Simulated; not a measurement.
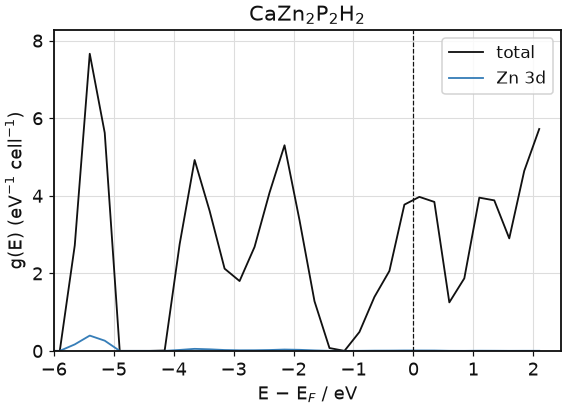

Density of states. Energies are counted from the Fermi level. The partial curves are projected on Löwdin-orthogonalised atomic shells; they sum to less than the total at higher energies, where shells without a projector contribute.

Calculation on CaZn2P2H2, space group P1 (No. 1), 7 atoms in the cell, a structure borrowed from another compound.

Computed with an electronic-structure code: DFT with r2SCAN, PAW plane waves, no spin polarisation, 4×4×3 k mesh, Fermi-Dirac smearing of 0.1 eV.

What is the density of states at the Fermi level?

It is a metal. The density of states at the Fermi level is about 3.9 per eV and cell (mean within 0.25 eV), or 0.55 per atom.

What carries the states at the Fermi level?

By projected weight, the states within 0.3 eV of the Fermi level are P 3p (50 %) and Zn 4s (35 %).

The structure was built from a prototype or by substitution, so it need not be a known phase. The atoms aren't at rest in this cell (largest force 0.8 eV/Å), so the relaxed material can differ. The cell is at −8 GPa in this functional.

Timing: the run behind this (7 atoms in its input) took 2.2 min of wall time on one thread (processor not recorded). The program was a development build.
